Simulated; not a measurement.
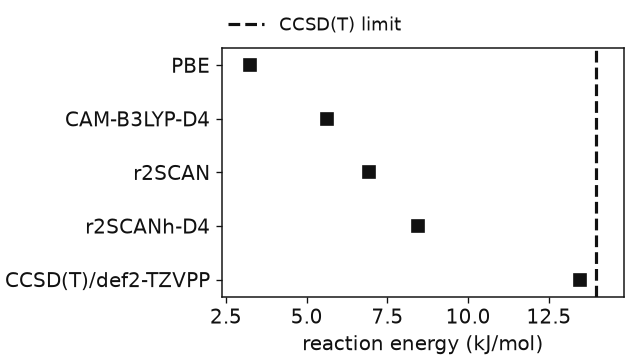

Electronic reaction energy of C₂H₈NSb (C[N](C)[SbH2]) + CdSiH₄O₂ ([OH][Cd][O][SiH3]) → SiSbH₅O ([SiH3][O][SbH2]) + C₂H₇CdNO (C[N](C)[Cd][OH]) (SMILES in brackets) at several levels (functionals in def2-TZVPP unless a basis is named), isolated molecules at PBE0-D4 triple-zeta geometries, minima by their frequencies, no zero-point or thermal terms. The line is frozen-core CCSD(T) at the basis limit (MP2 extrapolated from triple and quadruple zeta, plus CCSD(T) less MP2 in a smaller set). No dispersion term is added to PBE and r2SCAN. The distance of CCSD(T)/def2-TZVPP to the limit includes basis error. Core potentials past Kr.

What range do the values span, the line included?

From 3.2 kJ/mol (PBE) to 14.0 kJ/mol (CCSD(T) limit).

Give the values.

| level | kJ/mol | less CCSD(T) limit |
| --- | --- | --- |
| PBE | 3.2 | −10.7 |
| CAM-B3LYP-D4 | 5.6 | −8.3 |
| r2SCAN | 6.9 | −7.0 |
| r2SCANh-D4 | 8.4 | −5.5 |
| CCSD(T)/def2-TZVPP | 13.5 | −0.5 |
| CCSD(T) limit | 14.0 | 0.0 |

Caveats: outer-core shells are correlated without core-valence functions, which makes the correlated values less sure; spin-orbit coupling is left out, and with Sb it can shift these values; one conformer of each flexible molecule.
